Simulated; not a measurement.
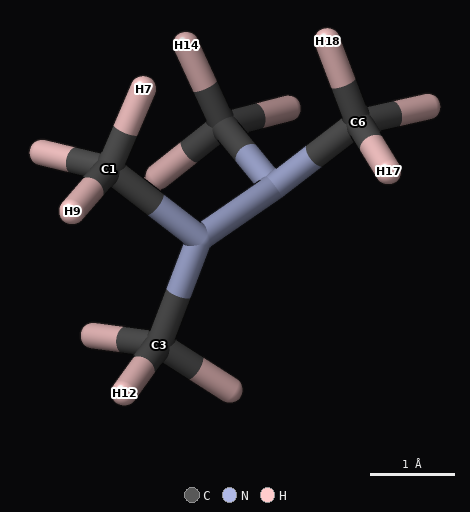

Starting structure of C₄H₁₂N₂. The picture is a stick view, seen from a free direction.

The start comes from GFN2-xTB.

The calculation used an electronic-structure code, RKS PBE0-D4/def2-TZVP.

Input file:
```yaml
crystal:
  periodic: [false, false, false]
  atoms:
    - {symbol: C, position_ang: [0.136520, -1.615010, 0.249860]}
    - {symbol: N, position_ang: [0.583310, -0.260450, 0.521300]}
    - {symbol: C, position_ang: [1.950570, -0.042860, 0.102670]}
    - {symbol: N, position_ang: [-0.256070, 0.780650, 0.068170]}
    - {symbol: C, position_ang: [-0.722070, 0.684910, -1.303300]}
    - {symbol: C, position_ang: [-1.338740, 1.014760, 0.998150]}
    - {symbol: H, position_ang: [-0.905300, -1.718330, 0.548510]}
    - {symbol: H, position_ang: [0.238940, -1.908130, -0.805950]}
    - {symbol: H, position_ang: [0.735680, -2.294090, 0.855430]}
    - {symbol: H, position_ang: [2.195810, 1.002500, 0.272590]}
    - {symbol: H, position_ang: [2.130130, -0.284700, -0.955880]}
    - {symbol: H, position_ang: [2.602070, -0.668150, 0.712250]}
    - {symbol: H, position_ang: [0.121890, 0.476380, -1.958220]}
    - {symbol: H, position_ang: [-1.492150, -0.086370, -1.453270]}
    - {symbol: H, position_ang: [-1.142550, 1.649480, -1.583670]}
    - {symbol: H, position_ang: [-1.764530, 1.996270, 0.792880]}
    - {symbol: H, position_ang: [-0.929310, 1.005640, 2.005300]}
    - {symbol: H, position_ang: [-2.144200, 0.267510, 0.933200]}
basis:
  gaussian: {orbitals: def2-TZVP}
hamiltonian: {xc: pbe0, dispersion: d4}
relax: {f_tol: 0.005, max_steps: 150}
```

Launched with:
```bash
dft run in.yaml --threads 4 --pin off --events-out ev --progress --plain --max-ram 11315MiB
```

**Predict the outcome.**

The largest moves after the best rigid fit, 0.15 Å, are those of H16 and H17. Largest moves by element: H 0.15 Å, C 0.03 Å, N 0.02 Å. Some distances before and after: N2–C3 1.446 → 1.441 Å. The energy falls by 0.024 eV in 5 geometry steps. Largest force component: 0.37 eV/Å at the start, 0.0047 eV/Å at the end. Cost: 49 s on 4 threads of Arm Neoverse V1, with other jobs on the host.

History of the run:

```
step  E − E(0), eV  largest force component, eV/Å
   0        0.0000                         0.3681
   1       -0.0172                         0.1342
   2       -0.0226                         0.0831
   3       -0.0239                         0.0269
   4       -0.0243                         0.0060
   5       -0.0244                         0.0047
```

Final geometry:

```xyz
18

C     0.1174   -1.5907    0.2481
N     0.5874   -0.2520    0.5369
C     1.9481   -0.0439    0.1117
N    -0.2460    0.7939    0.0772
C    -0.6981    0.6689   -1.2927
C    -1.3326    1.0211    0.9956
H    -0.9195   -1.7029    0.5703
H     0.1840   -1.8664   -0.8174
H     0.7195   -2.3032    0.8158
H     2.2605    0.9608    0.3951
H     2.0957   -0.1633   -0.9762
H     2.5924   -0.7713    0.6117
H     0.1507    0.4824   -1.9533
H    -1.4419   -0.1306   -1.4454
H    -1.1544    1.6126   -1.5983
H    -1.8616    1.9313    0.7028
H    -0.9295    1.1522    1.9994
H    -2.0719    0.2011    1.0189
```

After the run, drawn alike:

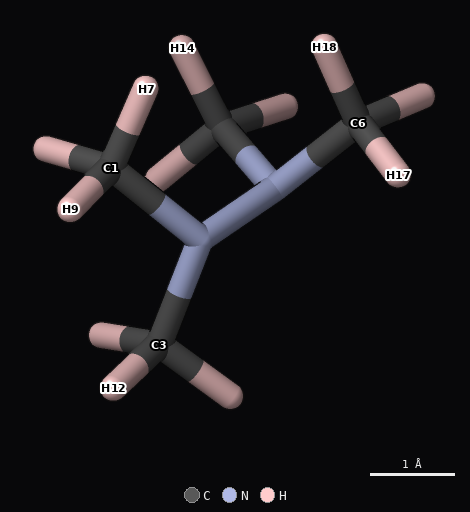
